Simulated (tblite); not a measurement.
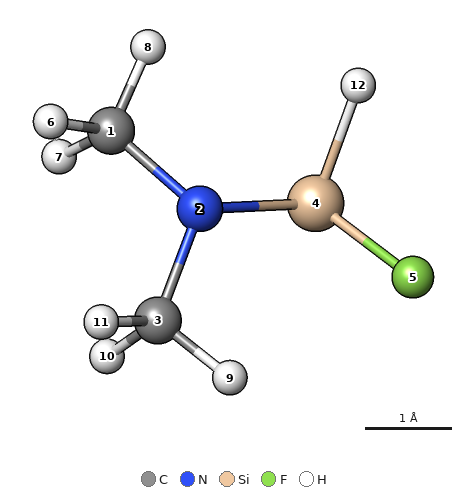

Figure 1. The input geometry (ball-and-stick view, seen at a tilt; atoms are numbered from 1 in the order of the input).

C2H7FNSi (charge −1): relaxed scan

System: C2H7FNSi, charge −1, SMILES CN(C)[SiH-]F.
Method: GFN2-xTB relaxed scan under a harmonic restraint, gas phase (tblite 0.8.0).

**The input**
```
{"job": {"xc": "GFN2-xTB", "basis": "xTB", "coordinate": [["t", [11, 1, 4, 3], 0.3333333333333333], ["t", [1, 4, 11, 3], 0.3333333333333333], ["t", [4, 11, 1, 3], 0.3333333333333333]], "kind": "drive"}, "charge": -1, "multiplicity": 1}
C     -0.389355     1.272271    -0.239833
N      0.105601     0.040506     0.242876
C     -0.883219    -0.972590     0.237926
Si     1.660457    -0.437338    -0.543001
F      2.080376    -1.648845     0.591492
H     -1.210555     1.656298     0.392573
H     -0.789867     1.207444    -1.279843
H      0.415879     2.007301    -0.246596
H     -0.437361    -1.906839     0.574837
H     -1.326489    -1.149017    -0.770756
H     -1.723149    -0.721145     0.912523
H      2.498880     0.651269     0.101777
```

The first line tells a small driver script what to run in tblite; the rest is the geometry in Å.

Hardware: 1 CPU thread, shared host.

Command:
```bash
OMP_NUM_THREADS=1 python <driver script> task.json out
```

**Output**
```
point  coordinate     E/eV
  0    -42.600     -474.40007
  1    -32.700     -473.92529
  2    -21.500     -473.21089
  3      0.200     -472.42417
  4     20.800     -473.34574
  5     32.000     -474.00406
  6     41.800     -474.42450
  7     49.700     -474.54945
```

**Summary**

```csv
quantity,value
outcome,converged
wall time,1.6 s
peak memory,0.19 GiB
```

Hardware: one thread of Arm Neoverse V1. The machine was shared with other jobs.
